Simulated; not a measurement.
# Rh/LiH/Pt under bias, part 5 of 6

What current flows through Rh/LiH/Pt, and is the curve linear and symmetric? The lower electrode is Rh fcc(111), the upper one Pt fcc(111); the barrier is LiH rock salt(111) (Li and Li faces). In the first transport cell, after relaxation, the nearest pair of electrode and barrier is Rh–Li at 2.45 Å, along the normal, at the lower face and Pt–Li at 2.42 Å, along the normal, at the upper one. All share a net of side 2.708 Å, which strains the lower electrode by +0.0 %, the upper one by -3.5 % and the barrier by -4.5 %, against typed lattice constants near PBE's. The first steps treat the bulk electrodes alone.

PBE DFT, plane waves, PAW files (the session's first sound run).

So far. Step 4 (Relaxation): The largest force component on a free atom ends at 0.028 eV/Å. The work functions of the outer faces are 5.17 and 5.77 eV. Step 5 (Current under bias): All 5 points reached self-consistency. On every other mesh point the currents change by up to 19 %. The leads' potential repeats within 31 meV.

## Step 6: The open system: T(E)

This step: PBE DFT, plane waves, PAW files; ballistic transmission by layer matching between semi-infinite leads.

System of this step: Rh/LiH/Pt. The cell holds 21 atoms: 8 Rh, 3 Li, 2 H and 8 Pt. Its edges and angles: a = 2.708 Å, b = 2.708 Å, c = 55.836 Å, α = 90.0°, β = 90.0°, γ = 120.0°. Regions: left electrode, 8 atoms (8 Rh); barrier, 5 atoms (3 Li and 2 H); right electrode, 8 atoms (8 Pt). Vacuum lies along c.

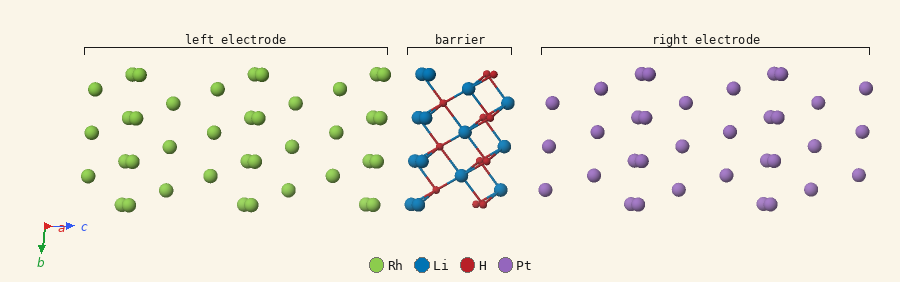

The cell of this step (rhodium green, lithium blue, hydrogen red, platinum purple). Bonds to atoms that aren't drawn are left out. 1×3×1 cells are drawn. Some periodic images of atoms are drawn too.

The relaxed core is set between ideal electrode layers (this cell holds 5 atomic planes between the electrodes; where that differs from the relaxed slab, whole periods were copied in or cut out without a new relaxation), which the solver continues as semi-infinite leads. A wide energy window on a coarse mesh (18×18) shows where the Fermi level lies against the barrier's bands; the projected density of states shows how far the metals' states reach in.

The input, input.yaml:

```yaml
crystal:
  lattice:
    - [2.708, 0.0, 0.0]
    - [-1.354, 2.3451967934, 0.0]
    - [0.0, 0.0, 55.8356311314]
  atoms:
    - { symbol: Rh, position: [0.66666667, 0.33333333, 0.1253679749] }
    - { symbol: Rh, position: [0.0, 0.0, 0.1650087024] }
    - { symbol: Rh, position: [0.33333333, 0.66666667, 0.20464943] }
    - { symbol: Rh, position: [0.66666667, 0.33333333, 0.2442901576] }
    - { symbol: Rh, position: [0.0, 0.0, 0.2839308851] }
    - { symbol: Rh, position: [0.33333333, 0.66666667, 0.3235716127] }
    - { symbol: Rh, position: [0.66666667, 0.33333333, 0.3632123403] }
    - { symbol: Rh, position: [0.0, 0.0, 0.4025022122] }
    - { symbol: Li, position: [0.0, 0.0, 0.4464550823] }
    - { symbol: H, position: [0.33333333, 0.66666667, 0.4671582762] }
    - { symbol: Li, position: [0.66666667, 0.33333333, 0.4882726499] }
    - { symbol: H, position: [0.0, 0.0, 0.5094293536] }
    - { symbol: Li, position: [0.33333333, 0.66666667, 0.5299720491] }
    - { symbol: Pt, position: [0.33333333, 0.66666667, 0.5733615168] }
    - { symbol: Pt, position: [0.66666667, 0.33333333, 0.6171876015] }
    - { symbol: Pt, position: [0.0, 0.0, 0.6600950054] }
    - { symbol: Pt, position: [0.33333333, 0.66666667, 0.7030024094] }
    - { symbol: Pt, position: [0.66666667, 0.33333333, 0.7459098133] }
    - { symbol: Pt, position: [0.0, 0.0, 0.7888172172] }
    - { symbol: Pt, position: [0.33333333, 0.66666667, 0.8317246212] }
    - { symbol: Pt, position: [0.66666667, 0.33333333, 0.8746320251] }
kpoints:
  mp_grid: { grid: [12, 12, 1] }
scf:
  occupations: { method: fermi_dirac, width: 0.1 }
  max_iter: 150
hamiltonian:
  xc: pbe
output:
  transmission:
    kmesh: [18, 18]
    e_range: [-2.5, 2.5]
    de: 0.1
    leads: [[3, 4], [17, 18]]
  dos: { projected: true, e_range: [-6, 5], de: 0.05 }
  write_potential: true
  write_density: true
  volumetric_format: npy
```

On the command line:

```bash
$ dft run input.yaml --threads 4 --pin off --max-ram 16384MiB --backend cpu --events-out ev --progress --plain --runs-dir out
```

Numbers of over 12 decimals in the logs are rounded to 6 here.

The program printed:

```text
[...]
Crystal: 21 atoms, lattice volume = 354.601 Å³
Basis set: ecut = 420 eV, 7009 PW (Γ)
Bands: 175, of which v1, the nominal top of the filled ones, is band 146 counted from 1 (145 counted from 0)
Symmetry: 6 space group operations
[...]
k-points: 19 of 144 (time reversal used)
[...]
SCF iter   1: F=—  HF=-152053.685692 eV  |F-HF|=—  |Δ(HF+E_count)|=         —  Δρ=1.83e-2  dr2=1.91e2  ethr=1.77e-3  ⟨swp⟩=6.4  Hψ=12294  notcnv=0  defer=107
[...]
SCF iter  10: F=-152053.488500 eV  HF=-152053.488500 eV  |F-HF|=4.10e-8  |Δ(HF+E_count)|=   1.44e-8  Δρ=1.74e-6  dr2=4.71e-8  ethr=3.44e-11  ⟨swp⟩=11.8  Hψ=9774  notcnv=0
SCF 1 converged in 10 iterations: F = -152053.488500 eV  dr2 = 4.71e-8
[...]
transmission: 185 of 1850 steps passed
transmission: 370 of 1850 steps passed
[...]
transmission: 1850 of 1850 steps passed
[...]
SCF converged after 10 iterations
Free energy (F): -152053.488500 eV
[...]
Internal energy: -152052.718075 eV  (E = F + TS)
E sigma→0 (E₀):  -152053.103288 eV
Entropy (-TS):   -0.770425 eV (-36.687 meV/atom)
Fermi energy:    14.034129 eV
[...]
--- Band table (eV; the first three rows and the last of 19) ---
  k-point 0: bands = [... 142 lower, 13.0437, 13.1073, 13.1103, 13.1103, 13.3092, 13.3092, 13.3241, 13.3241, ... 25 higher]
  k-point 1: bands = [... 142 lower, 12.9884, 13.0057, 13.0208, 13.1641, 13.1833, 13.1916, 13.3116, 13.3525, ... 25 higher]
  k-point 2: bands = [... 142 lower, 12.7920, 12.8972, 12.9472, 12.9619, 13.1880, 13.2617, 13.3993, 13.4198, ... 25 higher]
  k-point 18: bands = [... 142 lower, 13.9498, 14.1349, 14.1690, 14.1975, 14.3652, 14.3894, 14.4004, 16.5460, ... 25 higher]
--- Transmission ---
  basis      : 55 plane waves across, 50 finite elements along
  points     : 37, standing for a mesh of 18 x 18
  energies   : 51 from -2.500000 to 2.500000 eV about the Fermi level, 0.100000 eV apart; the leads are filled to 0.000000 eV, and channels, transmission and decay are at 0.000000 eV
  crystal 0  : Rh1, at the sites [3, 4], period 2.2134 Å, over 15.49 Å; its Hamiltonian steps by up to 12.3 meV
    offset         : up to 0.0000 Å between an atom of the period and one for which it stands
    channels       : 1.740741e0 a spin
    conductance    : none, the energies end too early or step too widely for 300 K: set another output.transmission.e_range or a lower de, or, where they end at an eighth of basis.ecutwfc, a higher one
  crystal 1  : Pt1, at the sites [17, 18], period 2.3958 Å, over 16.77 Å; its Hamiltonian steps by up to 9.6 meV
[...]
channels       : 1.277778e0 a spin
[...]
slowest decay  : 0.1474 /Å at (0.0000, 0.0000)
  junction   : crystal 0 to crystal 1, 14.05 to 39.75 Å
    transmission   : 5.115718e-3 a spin
[...]
```

It took 96 s on 4 threads of Arm Neoverse V2, shared host; peak memory 2.2 GiB; 5.8 min of CPU time.

Numbers from this step:

```
free energy                                         : -152053.4885 eV
Fermi energy                                        : 14.03 eV
level to which the leads are filled                 : 0 eV from the Fermi level
transmission at the Fermi level (a spin, zone mean) : 0.005116
channels of the lower lead                          : 1.741
channels of the upper lead                          : 1.278
potential step in the lower lead                    : 12.3 meV
potential step in the upper lead                    : 9.6 meV
```

One spin. Table of transmission, zone mean by energy, zero at the Fermi level:

```csv
energy (eV),"transmission, zone mean"
-2.5000,0.00767
-2.3000,0.00830
-2.0000,0.00653
-1.8000,0.00363
-1.5000,0.00589
-1.3000,0.0123
-1.0000,0.00328
-0.8000,0.00986
-0.5000,0.00599
-0.3000,0.00358
0.0000,0.00512
0.2000,0.00657
0.5000,0.0129
0.7000,0.0226
1.0000,0.0732
1.2000,0.0711
1.5000,0.126
1.7000,0.145
2.0000,0.181
2.2000,0.236
2.5000,0.327
```

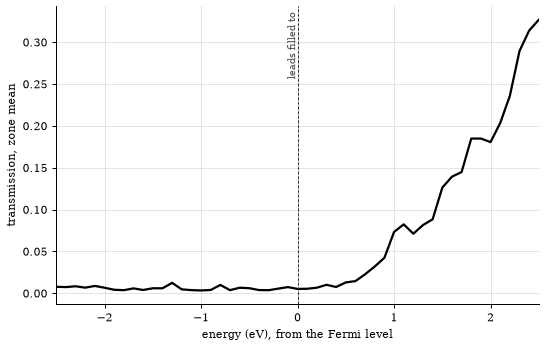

Transmission, zone mean against energy.

One spin. Table of open channels, zone mean by energy, zero at the Fermi level:

```csv
energy (eV),lower lead,upper lead
-2.50,2.05,1.60
-2.20,1.60,1.62
-1.90,1.81,1.70
-1.60,1.72,1.60
-1.30,1.96,1.65
-1.00,1.90,1.68
-0.70,1.63,1.63
-0.40,1.85,1.74
-0.10,1.63,1.40
0.00,1.74,1.28
0.10,1.96,0.981
0.40,2,0.759
0.70,1.04,0.565
1.00,0.639,0.620
1.30,0.583,0.694
1.60,0.657,0.676
1.90,0.676,0.704
2.20,0.694,0.759
2.50,0.75,0.796
```

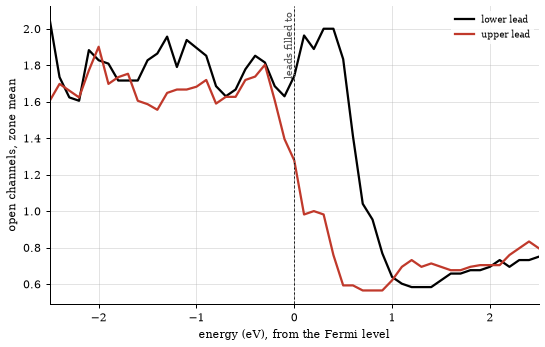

Open channels, zone mean, plotted against energy.

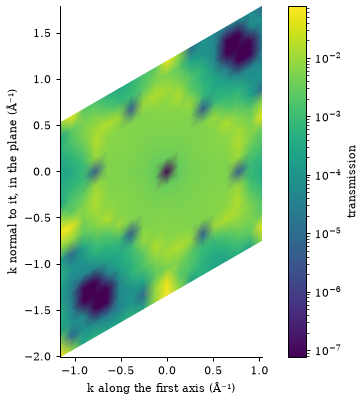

Transmission over k1 and k2. At 0.0000 eV from the Fermi level; zeros and values more than six decades under the largest are shown at that floor.

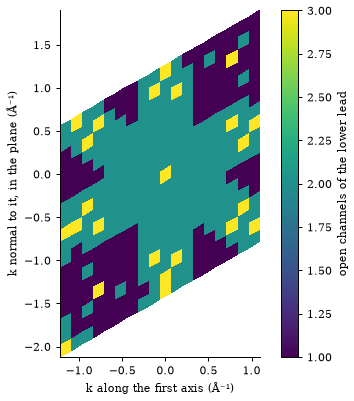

Open channels of the lower lead over k1 and k2. At 0.0000 eV from the Fermi level.

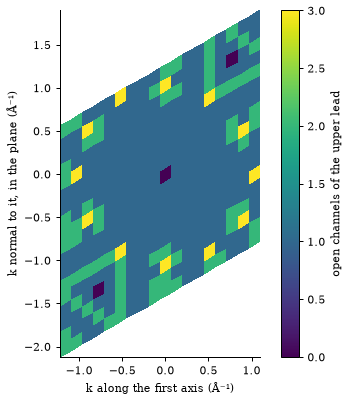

Open channels of the upper lead over k1 and k2. At 0.0000 eV from the Fermi level.

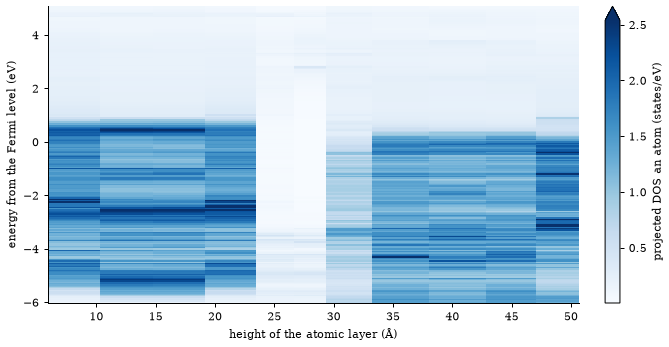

Projected DOS an atom over height of the atomic layer and energy from the Fermi level. Layers: Rh Rh Rh Rh Rh Rh Rh Rh Li H Li H Li Pt Pt Pt Pt Pt Pt Pt Pt; projections on atoms miss part of the total, and the computed bands can run out at the top of the range; a column is the mean of 2 neighbouring layers, the last of those left over.

At the Fermi level the transmission is 0.0051, as a zone mean for one spin on this coarse mesh. At the Fermi level the layers of this cell's barrier hold from 0.0041 to 0.054 states an eV and atom. In the worse lead the potential repeats within 12 meV, which the program lets pass.

[end of part 5 of 6]

[Logs are printed without paths, hosts, clocks, repeated set-up lines and the standing remarks that a program may print on its own settings, such as how far it seeks lower states.]

[Hosts, paths, dates, database ids (printed as entryN), source tags and the programs' standing remarks are cut or masked in the printed files.]
